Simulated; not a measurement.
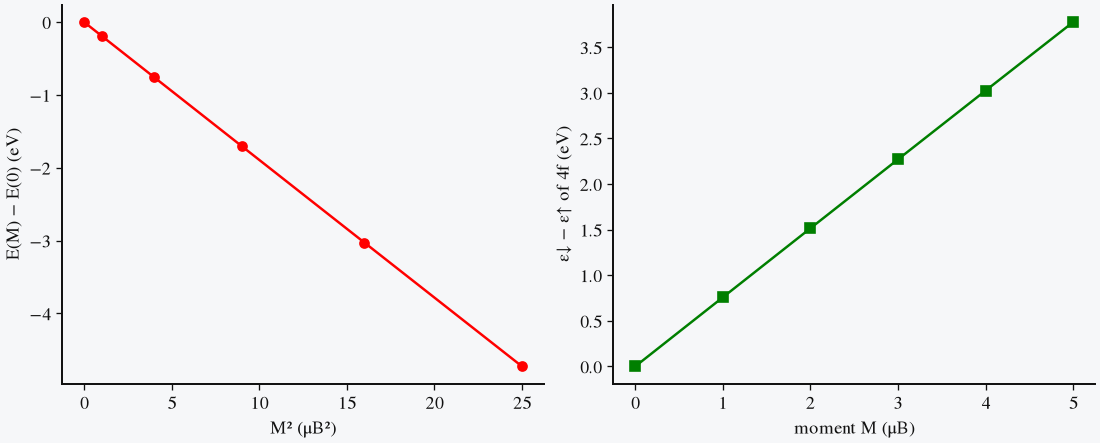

For Tb⁺ in [Xe] 4f9 6s1, the spin moment of the 4f shell is fixed at a series of values. The calculation used the in-house radial solver at this level: non-relativistic Kohn-Sham, PBE, spin-polarised, spherical densities, point nucleus. The plot shows the energy and the exchange splitting.

Question: Describe both curves.

Answer: The energy falls with the moment, to −4.73 eV at M = 5 μB, the largest moment run, in line with Hund's first rule (at fractional spins the functional's fractional-spin error adds to the fall). A fit E = −I M²/4 gives an exchange integral I of about 0.76 eV, and the exchange splitting grows nearly in proportion to M, to 3.78 eV (0.76 eV per μB).

Time and hardware: 6 timed runs behind this needed 0.26 to 0.28 s of wall time each (median 0.27 s), on one thread (processor not recorded).
